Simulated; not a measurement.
## Single-point calculation of Ca$_{32}$O$_{32}$Si (part 1 of 2)

Ca$_{32}$O$_{32}$Si (defect cell, 65 atoms in the cell), computed with DFT, HSE06, PAW, plane waves (unnamed code).

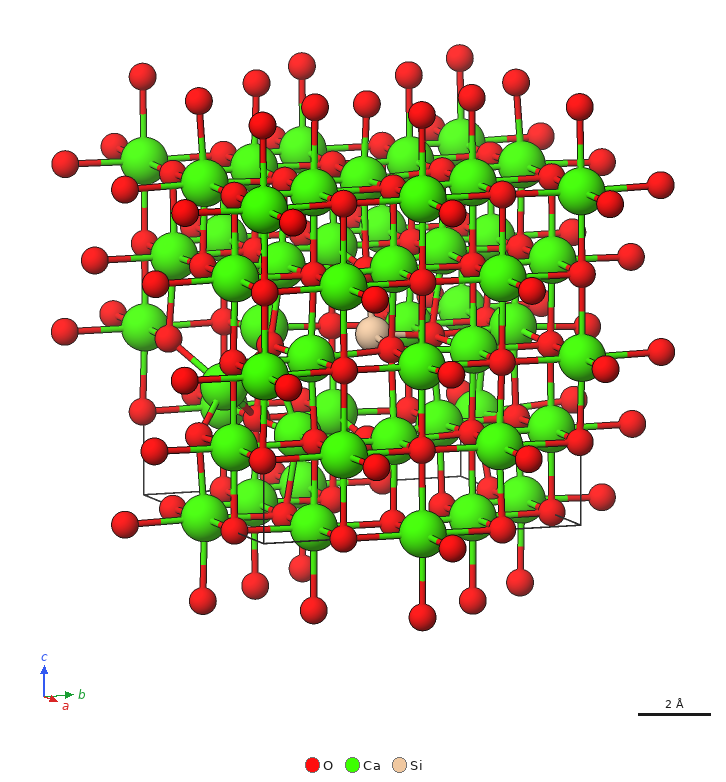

*The structure (ball-and-stick view of the cell of the calculation, seen slightly off an axis; bonded neighbours outside the cell are drawn too).*

Input file
```yaml
crystal:
  lattice:
    - [9.535200, 0.000000, 0.000000]
    - [0.000000, 9.535200, 0.000000]
    - [0.000000, 0.000000, 9.535200]
  atoms:
    - { symbol: O, position: [0.247391, 0.998721, 0.994300] }
    - { symbol: O, position: [0.249509, 0.983785, 0.502917], spin: 0.133 }
    - { symbol: O, position: [0.250987, 0.500876, 0.994514] }
    - { symbol: O, position: [0.211664, 0.511935, 0.506987], spin: 0.133 }
    - { symbol: O, position: [0.749820, 0.002499, 0.002014] }
    - { symbol: O, position: [0.756808, 0.995863, 0.503910] }
    - { symbol: O, position: [0.752149, 0.501983, 0.997134] }
    - { symbol: O, position: [0.717514, 0.508802, 0.510011], spin: 0.133 }
    - { symbol: O, position: [0.001267, 0.251256, 0.001046] }
    - { symbol: O, position: [0.997060, 0.254678, 0.502423] }
    - { symbol: O, position: [0.000694, 0.752335, 0.000470] }
    - { symbol: O, position: [0.997606, 0.752028, 0.499801] }
    - { symbol: O, position: [0.502647, 0.254670, 0.996839] }
    - { symbol: O, position: [0.510248, 0.205195, 0.510002], spin: 0.133 }
    - { symbol: O, position: [0.500027, 0.752021, 0.997392] }
    - { symbol: O, position: [0.511878, 0.712638, 0.511657], spin: 0.133 }
    - { symbol: O, position: [0.994513, 0.998720, 0.247182] }
    - { symbol: O, position: [0.002221, 0.002499, 0.749616] }
    - { symbol: O, position: [0.994714, 0.500874, 0.250783] }
    - { symbol: O, position: [0.997337, 0.501985, 0.751951] }
    - { symbol: O, position: [0.503103, 0.983793, 0.249325], spin: 0.133 }
    - { symbol: O, position: [0.504117, 0.995862, 0.756584] }
    - { symbol: O, position: [0.507197, 0.511915, 0.211474], spin: 0.133 }
    - { symbol: O, position: [0.510225, 0.508813, 0.717340], spin: 0.133 }
    - { symbol: O, position: [0.250595, 0.261090, 0.250362], spin: 0.133 }
    - { symbol: O, position: [0.251963, 0.256221, 0.750786] }
    - { symbol: O, position: [0.247622, 0.742243, 0.247396] }
    - { symbol: O, position: [0.252799, 0.750361, 0.749809] }
    - { symbol: O, position: [0.751012, 0.256207, 0.251735] }
    - { symbol: O, position: [0.750613, 0.252275, 0.750388] }
    - { symbol: O, position: [0.750025, 0.750356, 0.252574] }
    - { symbol: O, position: [0.752004, 0.753255, 0.751784] }
    - { symbol: Ca, position: [0.995989, 0.002856, 0.995775] }
    - { symbol: Ca, position: [0.003474, 0.002615, 0.499893] }
    - { symbol: Ca, position: [0.001790, 0.500685, 0.001583] }
    - { symbol: Ca, position: [0.985348, 0.503739, 0.499767] }
    - { symbol: Ca, position: [0.500110, 0.002611, 0.003264] }
    - { symbol: Ca, position: [0.526287, 0.964913, 0.526035], spin: 0.133 }
    - { symbol: Ca, position: [0.499990, 0.503735, 0.985147] }
    - { symbol: Ca, position: [0.251532, 0.252472, 0.999938] }
    - { symbol: Ca, position: [0.237583, 0.290234, 0.518160], spin: 0.133 }
    - { symbol: Ca, position: [0.249493, 0.745014, 0.993951] }
    - { symbol: Ca, position: [0.244599, 0.742909, 0.501037] }
    - { symbol: Ca, position: [0.752893, 0.251460, 0.998640] }
    - { symbol: Ca, position: [0.745291, 0.244686, 0.502130] }
    - { symbol: Ca, position: [0.751357, 0.753103, 0.000732] }
    - { symbol: Ca, position: [0.760760, 0.752426, 0.502582] }
    - { symbol: Ca, position: [0.222373, 0.967628, 0.222140], spin: 0.133 }
    - { symbol: Ca, position: [0.250688, 0.001122, 0.749099] }
    - { symbol: Ca, position: [0.254235, 0.503361, 0.254026] }
    - { symbol: Ca, position: [0.242428, 0.507107, 0.748774] }
    - { symbol: Ca, position: [0.749318, 0.001117, 0.250472] }
    - { symbol: Ca, position: [0.756606, 0.001891, 0.756387] }
    - { symbol: Ca, position: [0.748987, 0.507097, 0.242217] }
    - { symbol: Ca, position: [0.756867, 0.502103, 0.756654] }
    - { symbol: Ca, position: [0.000162, 0.252467, 0.251314] }
    - { symbol: Ca, position: [0.998860, 0.251461, 0.752681] }
    - { symbol: Ca, position: [0.994170, 0.745015, 0.249274] }
    - { symbol: Ca, position: [0.000948, 0.753109, 0.751140] }
    - { symbol: Ca, position: [0.518368, 0.290201, 0.237372], spin: 0.133 }
    - { symbol: Ca, position: [0.502347, 0.244677, 0.745065] }
    - { symbol: Ca, position: [0.501248, 0.742908, 0.244392] }
    - { symbol: Ca, position: [0.502801, 0.752438, 0.760549] }
    - { symbol: Ca, position: [0.371047, 0.113492, 0.370882], spin: 0.133 }
    - { symbol: Si, position: [0.528157, 0.523867, 0.527967], spin: 0.133 }
  symmetry: { detect: false }
kpoints:
  mp_grid: { grid: [1, 1, 1], shift: [0.25, 0.25, 0.25] }
hamiltonian:
  xc: hse06
magnetization:
  spin_polarized: true
scf:
  occupations: { method: fermi_dirac, width: 0.01 }
output:
  forces: true
  eigenvalues: true
  populations: true
  eigenstates: { kpoints: [[0.25, 0.25, 0.25]], e_range: [-6.0, 6.0], localisation: true }
```

Launch command:
```bash
dft run in.yaml --threads 12 --pin off --max-ram 22800MiB --runs-dir r --events-out ev --progress --plain
```

Log
```
Pseudopotentials: kind: paw
Functional definition: HSE06
  parameter a = 0.25
  parameter omega = 0.11/bohr
  exchange = pbe_x - a*pbe_x_sr(omega) + a*exact_x_sr(omega)
  correlation = pbe_c
Crystal: 65 atoms, lattice volume = 866.941 Å³
Basis set: ecut = 420 eV, 16879 PW (Γ), exchange–correlation on 128×128×128 points (8 copies of the dense FFT grid, shifted against one another)
Bands: 324, of which v1, the nominal top of the filled ones, is band 258 counted from 1 (257 counted from 0)
Symmetry: 1 space group operations
k-points: 1
Non-local potential: O, projectors of the file, l = 0: 2, l = 1: 2, l = 2: 1
Non-local potential: Ca, projectors of the file, l = 0: 3, l = 1: 2, l = 2: 2
Non-local potential: Si, projectors of the file, l = 0: 2, l = 1: 2, l = 2: 2
PAW form: soft (Blöchl's): semilocal exchange-correlation on the pseudo side does not see the compensation charge
PAW frozen core: O, regenerated for the run's functional, and the local potential with it (the file was generated under x = pbe(κ = 0.804, μ = 0.2195149727645171), c = pbe(β = 0.06672455060314922))
PAW frozen core: Ca, regenerated for the run's functional, and the local potential with it (the file was generated under x = pbe(κ = 0.804, μ = 0.2195149727645171), c = pbe(β = 0.06672455060314922))
PAW frozen core: Si, regenerated for the run's functional, and the local potential with it (the file was generated under x = pbe(κ = 0.804, μ = 0.2195149727645171), c = pbe(β = 0.06672455060314922))
PAW one-centre angular grid: O, 110 points (default); XC on 96 Gauss nodes
PAW one-centre angular grid: Ca, 110 points (default); XC on 64 Gauss nodes
PAW one-centre angular grid: Si, 110 points (default); XC on 64 Gauss nodes
Initial density: superposition of atomic densities (chi_scale 0.1, normalization cell, long waves kept (reshape's long-wave potential 0.40 eV rms))
Starting moments: Σ|m| = 1.995 μB on 15 of 65 sites
Initial wavefunctions: pseudopotential atomic-orbital guess
Functional: x = pbe(κ = 0.804, μ = 0.2195149727645171), c = pbe(β = 0.06672455060314922), warm-up for x = pbe(κ = 0.804, μ = 0.2195149727645171) + 0.25 (exact − pbe) at short range (hse, ω = 0.20786987370883472 Å⁻¹), c = pbe(β = 0.06672455060314922); HSE06 as pw.x's `hse` composes it (authors' and Libxc's form: `xc: wpbeh`)
iter 1 solved again at ethr=3.61e-2 eV; its pass at ethr=1.00e-1 eV (dr2=1.86e2 eV) is discarded
SCF iter   1: F=—  HF=-77063.373305 eV  |F-HF|=—  |Δ(HF+E_count)|=         —  Δρ=5.82e-2 (↑5.82e-2 ↓5.49e-2)  dr2=1.88e2  dr2_m=1.54e-1  M=1.813 μB ∫|m|=1.919 μB  β_m=0.30  ethr=3.61e-2  ⟨swp⟩=3.0  Hψ=3694  notcnv=0
preconditioner: auto → none  [insulator: Δε(μ)=0.046 eV  Ē_g=16.564 eV  σ=0.010 eV  W_gap=0.82  n_scr=250 (ndim 8)  ℏωp=26.6 eV  f_vac=0.000  D(μ)=17.14/eV (n_scr^D=92)]
SCF iter   2: F=—  HF=-77040.610289 eV  |F-HF|=—  |Δ(HF+E_count)|=    2.28e1  Δρ=2.54e-2 (↑2.38e-2 ↓2.54e-2)  dr2=4.72e1  dr2_m=1.23e-1  M=0.024 μB ∫|m|=0.309 μB  β_m=0.30  ethr=3.61e-2  ⟨swp⟩=7.0  Hψ=2011  notcnv=0
SCF iter   3: F=—  HF=-77030.321551 eV  |F-HF|=—  |Δ(HF+E_count)|=    1.03e1  Δρ=1.34e-2 (↑1.26e-2 ↓1.34e-2)  dr2=7.70e0  dr2_m=6.50e-2  M=0.170 μB ∫|m|=0.283 μB  β_m=0.30  ethr=9.15e-3  ⟨swp⟩=7.5  Hψ=1865  notcnv=0
SCF iter   4: F=—  HF=-77029.924304 eV  |F-HF|=—  |Δ(HF+E_count)|=   3.97e-1  Δρ=7.90e-3 (↑7.90e-3 ↓7.46e-3)  dr2=2.44e0  dr2_m=2.50e-2  M=0.935 μB ∫|m|=0.955 μB  β_m=0.30  ethr=1.49e-3  ⟨swp⟩=16.5  Hψ=2359  notcnv=0  defer=9
SCF iter   5: F=—  HF=-77029.999914 eV  |F-HF|=—  |Δ(HF+E_count)|=   7.56e-2  Δρ=4.80e-3 (↑4.80e-3 ↓4.05e-3)  dr2=5.81e-1  dr2_m=1.93e-2  M=0.583 μB ∫|m|=0.621 μB  β_m=0.30  ethr=4.73e-4  ⟨swp⟩=7.0  Hψ=1670  notcnv=0  defer=68
SCF iter   6: F=—  HF=-77030.127979 eV  |F-HF|=—  |Δ(HF+E_count)|=   1.28e-1  Δρ=2.76e-3 (↑2.76e-3 ↓2.71e-3)  dr2=2.29e-1  dr2_m=9.03e-3  M=0.880 μB ∫|m|=0.906 μB  β_m=0.30  ethr=1.13e-4  ⟨swp⟩=15.0  Hψ=1907  notcnv=1  defer=16
SCF iter   7: F=—  HF=-77030.156992 eV  |F-HF|=—  |Δ(HF+E_count)|=   2.90e-2  Δρ=1.57e-3 (↑1.57e-3 ↓1.48e-3)  dr2=6.72e-2  dr2_m=5.97e-3  M=0.896 μB ∫|m|=0.927 μB  β_m=0.30  ethr=4.44e-5  ⟨swp⟩=11.0  Hψ=1908  notcnv=0  defer=24
Mixer restart at iter 7: flushing history
spin-set hold released at iteration 7 (site moments contracting): the magnetisation degrees of freedom join the quasi-Newton model from the next iteration; the mixer history was flushed
SCF iter   8: F=—  HF=-77030.160761 eV  |F-HF|=—  |Δ(HF+E_count)|=   3.77e-3  Δρ=1.13e-3 (↑1.13e-3 ↓1.09e-3)  dr2=4.71e-2  dr2_m=3.25e-3  M=1.100 μB ∫|m|=1.132 μB  β_m=0.29  ethr=1.30e-5  ⟨swp⟩=7.0  Hψ=1913  notcnv=0  defer=64
SCF iter   9: F=—  HF=-77030.159868 eV  |F-HF|=—  |Δ(HF+E_count)|=   8.93e-4  Δρ=9.12e-4 (↑9.12e-4 ↓8.16e-4)  dr2=1.15e-2  dr2_m=2.72e-3  M=1.195 μB ∫|m|=1.232 μB  β_m=0.35  ethr=9.12e-6  ⟨swp⟩=5.0  Hψ=1568  notcnv=0  defer=114
SCF iter  10: F=—  HF=-77030.168421 eV  |F-HF|=—  |Δ(HF+E_count)|=   8.55e-3  Δρ=6.67e-4 (↑5.25e-4 ↓6.67e-4)  dr2=4.60e-3  dr2_m=1.81e-3  M=1.546 μB ∫|m|=1.601 μB  β_m=0.44  ethr=2.22e-6  ⟨swp⟩=6.5  Hψ=1760  notcnv=0  defer=64
SCF iter  11: F=—  HF=-77030.177370 eV  |F-HF|=—  |Δ(HF+E_count)|=   8.95e-3  Δρ=4.91e-4 (↑4.91e-4 ↓3.91e-4)  dr2=1.79e-3  dr2_m=1.17e-3  M=1.846 μB ∫|m|=1.949 μB  β_m=0.57  ethr=8.91e-7  ⟨swp⟩=7.5  Hψ=2149  notcnv=0  defer=45
SCF iter  12: F=—  HF=-77030.183813 eV  |F-HF|=—  |Δ(HF+E_count)|=   6.44e-3  Δρ=2.14e-4 (↑1.92e-4 ↓2.14e-4)  dr2=1.61e-3  dr2_m=1.75e-4  M=1.978 μB ∫|m|=2.169 μB  β_m=0.52  ethr=3.46e-7  ⟨swp⟩=8.5  Hψ=2320  notcnv=0  defer=26
SCF iter  13: F=—  HF=-77030.183977 eV  |F-HF|=—  |Δ(HF+E_count)|=   1.63e-4  Δρ=1.68e-4 (↑1.50e-4 ↓1.68e-4)  dr2=7.32e-4  dr2_m=1.22e-4  M=1.991 μB ∫|m|=2.228 μB  β_m=0.48  ethr=3.13e-7  ⟨swp⟩=7.5  Hψ=1897  notcnv=0  defer=26
iter 14 solved again at ethr=7.99e-9 eV; its pass at ethr=1.42e-7 eV (dr2=4.12e-5 eV) is discarded
SCF iter  14: F=—  HF=-77030.183905 eV  |F-HF|=—  |Δ(HF+E_count)|=   7.23e-5  Δρ=8.62e-5 (↑8.62e-5 ↓7.52e-5)  dr2=4.17e-5  dr2_m=4.57e-5  M=1.987 μB ∫|m|=2.212 μB  β_m=0.61  ethr=7.99e-9  ⟨swp⟩=5.0  Hψ=2730  notcnv=0  defer=12
SCF iter  15: F=—  HF=-77030.183915 eV  |F-HF|=—  |Δ(HF+E_count)|=   1.05e-5  Δρ=5.86e-5 (↑5.86e-5 ↓5.56e-5)  dr2=8.43e-5  dr2_m=1.68e-5  M=1.987 μB ∫|m|=2.215 μB  β_m=0.53  ethr=7.99e-9  ⟨swp⟩=7.0  Hψ=1941  notcnv=0  defer=9
SCF iter  16: F=—  HF=-77030.183941 eV  |F-HF|=—  |Δ(HF+E_count)|=   2.58e-5  Δρ=2.30e-5 (↑1.78e-5 ↓2.30e-5)  dr2=1.07e-5  dr2_m=2.03e-6  M=1.990 μB ∫|m|=2.233 μB  β_m=0.47  ethr=7.99e-9  ⟨swp⟩=6.5  Hψ=1804  notcnv=0  defer=5
SCF iter  17: F=—  HF=-77030.183940 eV  |F-HF|=—  |Δ(HF+E_count)|=   4.68e-7  Δρ=1.38e-5 (↑1.38e-5 ↓1.05e-5)  dr2=6.53e-6  dr2_m=8.17e-7  M=1.990 μB ∫|m|=2.235 μB  β_m=0.40  ethr=2.08e-9  ⟨swp⟩=5.5  Hψ=1427  notcnv=0  defer=4
SCF iter  18: F=-77030.183941 eV  HF=-77030.183941 eV  |F-HF|=3.74e-9  |Δ(HF+E_count)|=   4.76e-7  Δρ=5.17e-6 (↑5.17e-6 ↓3.80e-6)  dr2=3.31e-7  dr2_m=9.29e-8  M=1.990 μB ∫|m|=2.235 μB  ethr=1.27e-9  ⟨swp⟩=4.0  Hψ=1341  notcnv=0  defer=4
Initial density: handed on by an earlier stage of this run
Starting moments: Σ|m| = 1.995 μB on 15 of 65 sites; this step starts from the density that it was given
Initial wavefunctions: those handed on with the density
Functional: x = pbe(κ = 0.804, μ = 0.2195149727645171) + 0.25 (exact − pbe) at short range (hse, ω = 0.20786987370883472 Å⁻¹), c = pbe(β = 0.06672455060314922); HSE06 as pw.x's `hse` composes it (authors' and Libxc's form: `xc: wpbeh`)
Exchange kernel: α = 0.2500, screened, ω = 0.2079 Å⁻¹, Wigner–Seitz truncation, v(0) = 881.6523 eV·Å³, q-mesh 1×1×1, nearest image of the exchange supercell L = 9.54 Å, pair-density grid 48×48×48, without the augmentation charges, whose exchange is taken in its separable form (sized by the pseudopotential files, 64×64×64 at the most)
Frozen-core exchange: fock
preconditioner: auto → none  [insulator: Δε(μ)=0.339 eV  Ē_g=19.514 eV  σ=0.010 eV  W_gap=1.00  n_scr=250 (ndim 8)  ℏωp=26.6 eV  f_vac=0.000  D(μ)=0.00/eV (n_scr^D=0)]
SCF iter   5: F=—  HF=-77048.615713 eV  |F-HF|=—  |Δ(HF+E_count)|=   4.75e-3  Δρ=7.40e-4 (↑7.00e-4 ↓7.40e-4)  dr2=2.23e-2  dr2_m=2.01e-5  M=2.000 μB ∫|m|=2.316 μB  β_m=0.43  ethr=6.41e-10  ⟨swp⟩=9.0  Hψ=3449  notcnv=0
SCF iter   6: F=—  HF=-77048.610929 eV  |F-HF|=—  |Δ(HF+E_count)|=   4.78e-3  Δρ=2.20e-4 (↑1.89e-4 ↓2.20e-4)  dr2=1.54e-3  dr2_m=1.19e-5  M=2.000 μB ∫|m|=2.319 μB  β_m=0.54  ethr=6.41e-10  ⟨swp⟩=7.0  Hψ=3333  notcnv=0
SCF iter   7: F=-77048.610666 eV  HF=-77048.610702 eV  |F-HF|=3.58e-5  |Δ(HF+E_count)|=   2.28e-4  Δρ=5.32e-5 (↑5.32e-5 ↓3.29e-5)  dr2=6.49e-5  dr2_m=4.60e-6  M=2.000 μB ∫|m|=2.322 μB  ethr=6.41e-10  ⟨swp⟩=7.0  Hψ=2918  notcnv=0
SCF 2 stopped early in 7 iterations: F = -77048.610666 eV  dr2 = 6.49e-5
  Residual-converged pass: ⟨swp⟩=2.5  Hψ=1161  notcnv=0  max |occ|·‖R‖ = 6.6e-6 eV (tolerance 6.7e-6 eV)  dr2=6.49e-5  dr2_m=4.60e-6  dr2_onsite=3.48e-6  max |Δocc| = 7.5e-17
  greatest PAW one-centre occupation: 0.997 electrons in one spin orbital (limit 2), on the Ca atom at site 63 (counted from 0), in its partial waves of l = 0
hybrid outer 1: dexx = +2.945e-1 eV, tail = 3.24e-4 eV
```
